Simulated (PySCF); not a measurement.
# C6H10 (1-methylcyclopentene): levels of theory compared

Aim: a comparison of 6 runs (PBE/6-31G*, PBE0/6-31G*, SVWN5/6-31G*, r2SCAN/6-31G*, revPBE/6-31G*, CCSD(T)/6-31G*) of C6H10 (1-methylcyclopentene). 

The results are computed with PySCF 2.14.0.

## (1) Starting point

C6H10 has 16 atoms, charge 0, and is taken as a singlet. As SMILES, `CC1=CCCC1`. The coordinates come from a GFN2-xTB relaxation. This is one conformer, not always the lowest.

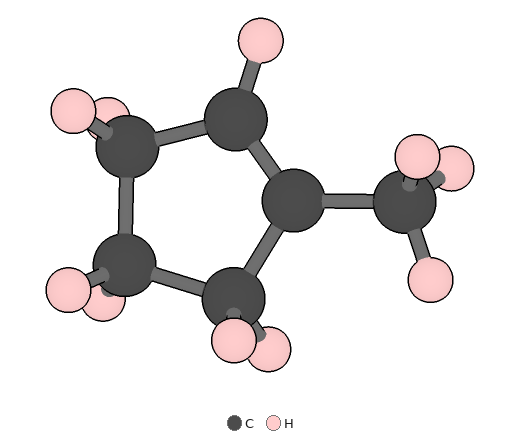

Viewed from a chosen angle; carbon dark grey, hydrogen pink.

## (2) A single-point energy at PBE/6-31G(d) (spherical functions) (run 1)

input.xyz

```xyz
16

C     -0.194340     0.061450     2.212910
C      0.038000     0.003800     0.737120
C      1.184760    -0.200410     0.107540
C      1.045750    -0.196800    -1.383200
C     -0.456200     0.056700    -1.623780
C     -1.099730     0.186120    -0.230420
H      0.077920    -0.883540     2.681760
H     -1.240340     0.265070     2.428850
H      0.412470     0.843590     2.667310
H      2.141600    -0.357860     0.576420
H      1.666900     0.583030    -1.830730
H      1.370330    -1.150620    -1.806860
H     -0.606330     0.965990    -2.204550
H     -0.902130    -0.766400    -2.180470
H     -1.570110     1.162230    -0.087620
H     -1.868550    -0.572340    -0.064290
```

calc.py

```python
from pyscf import gto, dft

molecule = gto.M(
    atom='input.xyz',
    basis='6-31g*',
    max_memory=1860,
    spin=0,
    verbose=3,
)

mf = dft.RKS(molecule, xc='pbe')
mf.conv_tol = 1e-10
mf.grids.level = 5
mf.kernel()
if not mf.converged:
    mf = mf.newton().run(mf.mo_coeff, mf.mo_occ)

e_final = mf.e_tot
print(f'total energy: {e_final:.8f} hartree')
```

Command:

```sh
OMP_NUM_THREADS=1 python calc.py
```

What it wrote:

```text
converged SCF energy = -234.301779775941
total energy: -234.30177978 hartree
```

Wall time 40 s (1 thread of Intel Xeon at 2.70GHz, shared host); peak memory 0.55 GiB.

## (3) The energy at PBE0/6-31G(d) (spherical functions) (run 2)

input.py

```python
# 1-methylcyclopentene
from pyscf import gto, dft

mol = gto.M(
    atom='''
C   -0.194340   0.061450   2.212910
C    0.038000   0.003800   0.737120
C    1.184760  -0.200410   0.107540
C    1.045750  -0.196800  -1.383200
C   -0.456200   0.056700  -1.623780
C   -1.099730   0.186120  -0.230420
H    0.077920  -0.883540   2.681760
H   -1.240340   0.265070   2.428850
H    0.412470   0.843590   2.667310
H    2.141600  -0.357860   0.576420
H    1.666900   0.583030  -1.830730
H    1.370330  -1.150620  -1.806860
H   -0.606330   0.965990  -2.204550
H   -0.902130  -0.766400  -2.180470
H   -1.570110   1.162230  -0.087620
H   -1.868550  -0.572340  -0.064290
''',
    verbose=3,
    basis='6-31g*',
    spin=0,
    max_memory=1860,
)

mf = dft.RKS(mol)
mf.xc = 'pbe0'
mf.grids.level = 5
mf.conv_tol = 1e-10
mf.kernel()
if not mf.converged:
    mf = mf.newton().run(mf.mo_coeff, mf.mo_occ)

e_tot = mf.e_tot
print(f'total energy: {e_tot:.8f} hartree')
```

Command:

```sh
OMP_NUM_THREADS=1 python input.py
```

What it wrote:

```text
converged SCF energy = -234.35001863258
total energy: -234.35001863 hartree
```

Wall time 37 s (1 thread of Intel Xeon at 2.70GHz, shared host); peak memory 0.55 GiB.

Runs 3 to 5 aren't shown in full; the table further down has their settings and results.

## (4) The energy at CCSD(T)/6-31G(d) (spherical functions) (run 6)

input.py

```python
from pyscf import gto, scf, cc

system = gto.Mole()
system.atom = '''
C     -0.194340     0.061450     2.212910
C      0.038000     0.003800     0.737120
C      1.184760    -0.200410     0.107540
C      1.045750    -0.196800    -1.383200
C     -0.456200     0.056700    -1.623780
C     -1.099730     0.186120    -0.230420
H      0.077920    -0.883540     2.681760
H     -1.240340     0.265070     2.428850
H      0.412470     0.843590     2.667310
H      2.141600    -0.357860     0.576420
H      1.666900     0.583030    -1.830730
H      1.370330    -1.150620    -1.806860
H     -0.606330     0.965990    -2.204550
H     -0.902130    -0.766400    -2.180470
H     -1.570110     1.162230    -0.087620
H     -1.868550    -0.572340    -0.064290
'''
system.max_memory = 1860
system.verbose = 4
system.charge = 0
system.basis = '6-31g*'
system.build()

hf = scf.RHF(system)
hf.conv_tol = 1e-10
hf.kernel()
if not hf.converged:
    hf = hf.newton().run(hf.mo_coeff, hf.mo_occ)

mycc = cc.CCSD(hf, frozen=6)
mycc.kernel()
e_t = mycc.ccsd_t()
e_tot = mycc.e_tot + e_t
print('Final energy', e_tot)
```

Command:

```sh
OMP_NUM_THREADS=1 python input.py
```

What it wrote:

```text
PySCF version 2.14.0

[... 72 lines left out ...]
converged SCF energy = -233.012144825574
[... 12 lines left out ...]
Init t2, MP2 energy = -233.7773617649  E_corr(MP2) -0.765216939326413
[... 11 lines left out ...]
CCSD converged
[... 2 lines left out ...]
Final energy -233.86829340265894
```

Wall time 91 s (1 thread of Intel Xeon at 2.70GHz, shared host); peak memory 0.85 GiB.

## (5) The series

| run | level | integration grid | frozen core orbitals | energy (Eh) | dipole moment (D) of the reference | HOMO energy (eV) | LUMO energy (eV) | wall time |
| --- | --- | --- | --- | --- | --- | --- | --- | --- |
| 1 | PBE/6-31G* (spherical functions) | 5 | – | -234.301780 | 0.26 | -5.05 | 0.26 | 40 s |
| 2 | PBE0/6-31G* (spherical functions) | 5 | – | -234.350019 | 0.26 | -6.22 | 1.27 | 37 s |
| 3 | SVWN5/6-31G* (spherical functions) | 5 | – | -232.411479 | 0.28 | -5.11 | 0.12 | 26 s |
| 4 | r2SCAN/6-31G* (spherical functions) | 5 | – | -234.479911 | 0.27 | -5.28 | 0.43 | 67 s |
| 5 | revPBE/6-31G* (spherical functions) | 5 | – | -234.560628 | 0.26 | -5.02 | 0.31 | 49 s |
| 6 | CCSD(T)/6-31G* (spherical functions) | – | 6 | -233.868293 | 0.26 | -8.76 | 5.32 | 91 s |

## (6) Outcome

```
                                          quantity          value
                               run 6: total energy  -233.86829 Eh
       run 6: dipole moment (Hartree–Fock density)         0.26 D
        run 6: HOMO energy (Hartree–Fock orbitals)       -8.76 eV
        run 6: LUMO energy (Hartree–Fock orbitals)        5.32 eV
      run 6: HOMO–LUMO gap (Hartree–Fock orbitals)       14.09 eV
run 6: correlation energy (6 core orbitals frozen)     -856.1 mEh
                             run 6: (T) correction     -27.81 mEh
                              run 6: T1 diagnostic          0.009
```

**Reading.** Over runs 1, 2, 3, 4, 5 the dipole moment (its size) runs from 0.26 D (PBE0/6-31G*) to 0.28 D (SVWN5/6-31G*). Over runs 1, 2, 3, 4, 5 the HOMO–LUMO gap runs from 5.22 eV (SVWN5/6-31G*) to 7.50 eV (PBE0/6-31G*). Totals of different functionals can't be ranked against each other. All runs together took 5.2 min, the longest 91 s.
